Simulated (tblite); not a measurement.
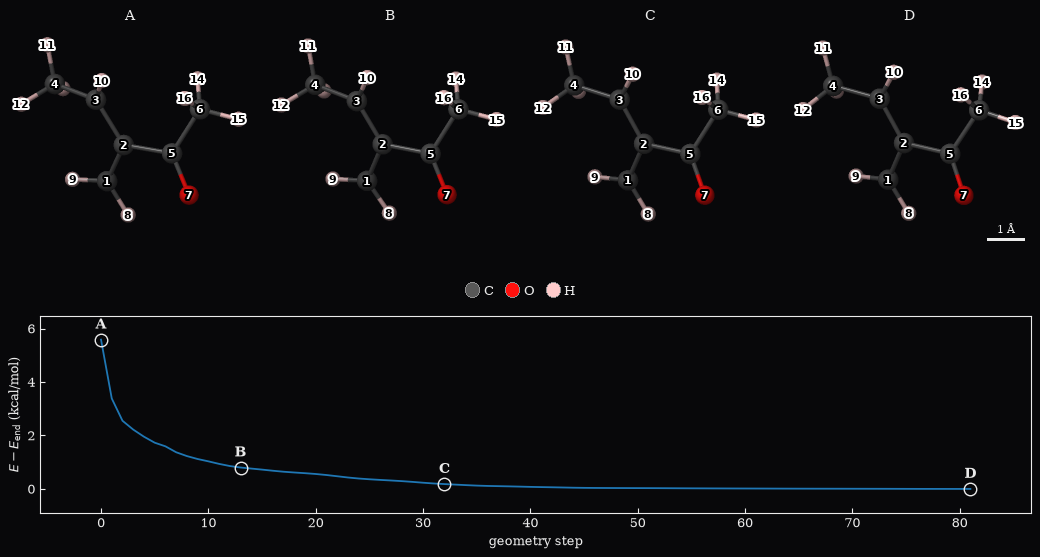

Frames of a relaxation of C$_{6}$H$_{9}$O (multiplicity 2), marked on the history of the run. Style: ball-and-stick. Shown at a tilt.

All numbers below come from tblite 0.8.0, GFN2-xTB geometry optimisation, gas phase. 

Describe the path.

Answer. After 81 geometry steps the energy has fallen by 5.59 kcal/mol. The largest move after the best rigid fit is that of an H atom, 0.51 Å. Largest moves by element: H 0.51 Å, O 0.16 Å, C 0.13 Å. Some distances before and after: C–C 1.466 → 1.389 Å, C–C 1.341 → 1.378 Å, C–O 1.235 → 1.208 Å, C–H 1.094 → 1.075 Å. Bond angles that change, for instance: H–C–H 109.8° → 106.9°, C–C–H 117.2° → 119.6°, H–C–H 115.9° → 118.1°. Groups turn about C–C by about 20°. The run took 0.64 s on 1 thread of Arm Neoverse N1, on a shared host. From step 0 to 13: an H atom moves most (0.20 Å), energy −4.78 kcal/mol. From step 13 to 32: an H atom moves most (0.24 Å), energy −0.62 kcal/mol. From step 32 to 81: an H atom moves most (0.16 Å), energy −0.18 kcal/mol.

| step | E − E(0), kcal/mol |
| --- | --- |
| 0 | 0.00 |
| 1 | -2.20 |
| 2 | -3.03 |
| 3 | -3.36 |
| 4 | -3.63 |
| 5 | -3.86 |
| 6 | -3.99 |
| 7 | -4.21 |
| 8 | -4.36 |
| 9 | -4.47 |
| 10 | -4.55 |
| 14 | -4.82 |
| 17 | -4.94 |
| 21 | -5.06 |
| 25 | -5.22 |
| 29 | -5.32 |
| 32 | -5.40 |
| 36 | -5.47 |
| 40 | -5.51 |
| 44 | -5.54 |
| 47 | -5.55 |
| 51 | -5.56 |
| 55 | -5.56 |
| 59 | -5.57 |
| 62 | -5.57 |
| 66 | -5.58 |
| 70 | -5.58 |
| 74 | -5.58 |
| 77 | -5.58 |
| 81 | -5.59 |
